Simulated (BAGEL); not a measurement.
**CH3Cl3Si (methyltrichlorosilane) at 4 levels**

Wanted: a comparison of 4 runs (HF/STO-3G, PBE0/def2-SVP, B3LYP/6-311G**, B3LYP/pcseg-2) of CH3Cl3Si (methyltrichlorosilane). 

Program for the calculation: BAGEL 1.2.2.

1 further run of the same task is left out (it didn't finish).

**1. Starting point**

CH3Cl3Si: 8 atoms, total charge 0, spin state singlet. As SMILES, `C[Si](Cl)(Cl)Cl`. The coordinates come from a PBE0-D4/def2-TZVP relaxation.

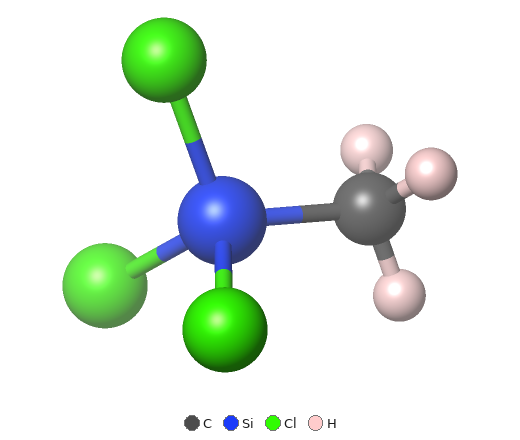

The structure, seen from a chosen angle (carbon dark grey, silicon blue, chlorine green, hydrogen pink).

**2. The energy at HF/STO-3G (run 1)**

File job.json:

```json
{ "bagel" : [

{
  "title" : "molecule",
  "basis" : "sto-3g",
  "df_basis" : "qzvpp-jkfit",
  "geometry" : [
    { "atom" : "C", "xyz" : [ -1.37742137, -0.52836742,  1.29654109 ] },
    { "atom" : "Si", "xyz" : [  1.07506519,  0.37397680, -0.99909820 ] },
    { "atom" : "Cl", "xyz" : [  4.46050954, -1.20942472, -0.06349480 ] },
    { "atom" : "Cl", "xyz" : [  0.12453295, -0.81163737, -4.53950010 ] },
    { "atom" : "Cl", "xyz" : [  1.51404857,  4.20086118, -1.08432485 ] },
    { "atom" : "H", "xyz" : [ -1.59587371, -2.57985411,  1.32432007 ] },
    { "atom" : "H", "xyz" : [ -0.84716422,  0.11546227,  3.18381057 ] },
    { "atom" : "H", "xyz" : [ -3.17965318,  0.33108002,  0.77629949 ] }
  ]
},
{
  "title" : "hf",
  "df" : false
},
{
  "title" : "print",
  "file" : "orbitals.molden",
  "orbitals" : true
}

]}
```

The run is started by

```console
$ BAGEL_NUM_THREADS=1 BAGEL job.json > job.out
```

Log:

```text
* using 1 threads per process

  ===============================================================
  ===============================================================

  *** Geometry ***

  { "atom" : "C", "xyz" : [     -1.377421,     -0.528367,      1.296541 ] },
  { "atom" : "Si", "xyz" : [      1.075065,      0.373977,     -0.999098 ] },
  { "atom" : "Cl", "xyz" : [      4.460510,     -1.209425,     -0.063495 ] },
[... 4 lines of this table left out ...]
  { "atom" : "H", "xyz" : [     -3.179653,      0.331080,      0.776299 ] },

  Number of auxiliary basis functions:      641

  Since a DF basis is specified, we compute 2- and 3-index integrals:
    o Being stored without compression. Storage requirement is 0.010 GB

  Number of basis functions:       44
  Number of electrons      :       74

    * METHOD: MOLECULE                             0.51

  *** RHF ***

  === Nuclear Repulsion ===
   440.2973337548

      * DIIS with orbital gradients will be used.

  === RHF iteration (sto-3g) ===
      0      -1688.50346180          0.01494697           0.29
      1      -1688.66910736          0.00334803           0.28
      2      -1688.68067573          0.00089055           0.26
[... 7 lines of this table left out ...]
     10      -1688.68165096          0.00000000           0.23
    * SCF iteration converged.

    * Permanent dipole moment:
           (    0.875386,     0.322320,    -0.819315) a.u.

    * METHOD: HF                                   3.23

    * METHOD: PRINT                                0.01

  ===============================================================
```

Wall time 4.2 s (1 thread of Intel Xeon Platinum 8375C at 2.90GHz (Ice Lake), shared host); peak memory 0.078 GiB.

**3. The energy at PBE0/def2-SVP (density fitting with qzvpp-jkfit) (run 2)**

File calc.json:

```json
{ "bagel": [

{
  "title": "molecule",
  "basis": "svp",
  "df_basis": "qzvpp-jkfit",
  "angstrom": "true",
  "geometry": [
    { "atom": "C", "xyz": [   -0.728900,   -0.279600,    0.686100 ] },
    { "atom": "Si", "xyz": [    0.568900,    0.197900,   -0.528700 ] },
    { "atom": "Cl", "xyz": [    2.360400,   -0.640000,   -0.033600 ] },
    { "atom": "Cl", "xyz": [    0.065900,   -0.429500,   -2.402200 ] },
    { "atom": "Cl", "xyz": [    0.801200,    2.223000,   -0.573800 ] },
    { "atom": "H", "xyz": [   -0.844500,   -1.365200,    0.700800 ] },
    { "atom": "H", "xyz": [   -0.448300,    0.061100,    1.684800 ] },
    { "atom": "H", "xyz": [   -1.682600,    0.175200,    0.410800 ] }
  ]
},
{ "title": "ks", "xc_func": "pbe0" },
{ "title": "print", "file": "orbitals.molden", "orbitals": "true" }

]}
```

The run is started by

```console
$ BAGEL_NUM_THREADS=1 BAGEL calc.json > calc.out
```

Log:

```text
* using 1 threads per process

  ===============================================================
  ===============================================================

  *** Geometry ***

  { "atom" : "C", "xyz" : [     -1.377421,     -0.528367,      1.296541 ] },
  { "atom" : "Si", "xyz" : [      1.075065,      0.373977,     -0.999098 ] },
  { "atom" : "Cl", "xyz" : [      4.460510,     -1.209425,     -0.063495 ] },
[... 4 lines of this table left out ...]
  { "atom" : "H", "xyz" : [     -3.179653,      0.331080,      0.776299 ] },

  Number of auxiliary basis functions:      641

  Since a DF basis is specified, we compute 2- and 3-index integrals:
    o Being stored without compression. Storage requirement is 0.052 GB

  Number of basis functions:      101
  Number of electrons      :       74

    * METHOD: MOLECULE                             0.50

  *** Kohn-Sham DFT ***

    * Removing 16849 points whose weight is below 1.00e-10
    * Grid points: 102399

  === Nuclear Repulsion ===
   440.2973336455

       - DIIS with orbital gradients will be used.

  === KS iteration (pbe0 / svp) ===
      0      -1673.08907505          0.08945550           1.36
      1      -1585.11176842          0.16217677           1.31
      2      -1639.40809392          0.09046938           1.10
[... 17 lines of this table left out ...]
     20      -1709.00161619          0.00000000           0.97
    * SCF iteration converged.

    * Permanent dipole moment:
           (    0.568766,     0.209519,    -0.532310) a.u.

    * METHOD: KS                                  22.88

    * METHOD: PRINT                                0.03

  ===============================================================
```

Wall time 24 s (1 thread of Intel Xeon Platinum 8375C at 2.90GHz (Ice Lake), shared host); peak memory 0.55 GiB.

Run 3 isn't shown in full; the table further down has it.

**4. Energy and gradient at B3LYP/pcseg-2 (density fitting with qzvpp-jkfit) (run 4)**

File dft.json:

```json
{ "bagel": [

{
  "title": "molecule",
  "basis": "pcseg-2.json",
  "df_basis": "qzvpp-jkfit",
  "angstrom": true,
  "geometry": [
    { "atom": "C", "xyz": [      -0.728900,      -0.279600,       0.686100 ] },
    { "atom": "Si", "xyz": [       0.568900,       0.197900,      -0.528700 ] },
    { "atom": "Cl", "xyz": [       2.360400,      -0.640000,      -0.033600 ] },
    { "atom": "Cl", "xyz": [       0.065900,      -0.429500,      -2.402200 ] },
    { "atom": "Cl", "xyz": [       0.801200,       2.223000,      -0.573800 ] },
    { "atom": "H", "xyz": [      -0.844500,      -1.365200,       0.700800 ] },
    { "atom": "H", "xyz": [      -0.448300,       0.061100,       1.684800 ] },
    { "atom": "H", "xyz": [      -1.682600,       0.175200,       0.410800 ] }
  ]
},

{
  "title": "force",
  "method": [
    { "title": "ks", "xc_func": "b3lyp" }
  ]
}

]}
```

The basis set pcseg-2 is read from a file made from the Basis Set Exchange's data (not shown).

The run is started by

```console
$ BAGEL_NUM_THREADS=1 BAGEL dft.json > dft.out
```

Log:

```text
* using 1 threads per process

  ===============================================================
  ===============================================================

  *** Geometry ***

  { "atom" : "C", "xyz" : [     -1.377421,     -0.528367,      1.296541 ] },
  { "atom" : "Si", "xyz" : [      1.075065,      0.373977,     -0.999098 ] },
  { "atom" : "Cl", "xyz" : [      4.460510,     -1.209425,     -0.063495 ] },
[... 4 lines of this table left out ...]
  { "atom" : "H", "xyz" : [     -3.179653,      0.331080,      0.776299 ] },

[... 14 lines left out ...]
    * Removing 16849 points whose weight is below 1.00e-10
[... 13 lines left out ...]
    * SCF iteration converged.
[... 1 line left out ...]
    * Permanent dipole moment:
[... 38 lines left out ...]
    * METHOD: FORCE                               80.59

  ===============================================================
```

Wall time 83 s (1 thread of Intel Xeon Platinum 8375C at 2.90GHz (Ice Lake), shared host); peak memory 2.5 GiB.

**5. The series**

```
run                                              level  integral approximation      task   energy (Eh)  dipole moment (D)  wall time
  1                                          HF/STO-3G                    none    energy  -1688.681651               3.16      4.2 s
  2   PBE0/def2-SVP (density fitting with qzvpp-jkfit)             qzvpp-jkfit    energy  -1709.001616               2.05       24 s
  3  B3LYP/6-311G** (density fitting with qzvpp-jkfit)             qzvpp-jkfit  gradient  -1710.281977               2.38       42 s
  4   B3LYP/pcseg-2 (density fitting with qzvpp-jkfit)             qzvpp-jkfit  gradient  -1710.346830               2.09       83 s
```

**6. Outcome**

| quantity | value |
| --- | --- |
| run 4: total energy | -1710.34683 Eh |
| run 4: dipole moment | 2.09 D |
| run 4: largest force on an atom | 0.288 eV/Å |

What this shows: The dipole moment (its size) runs from 2.05 D (PBE0/def2-SVP) to 3.16 D (HF/STO-3G). The two ends differ in method and basis. Totals of different functionals can't be ranked against each other. In run 1 the basis is minimal, so the values are rough. All runs together took 2.5 min, the longest 83 s.
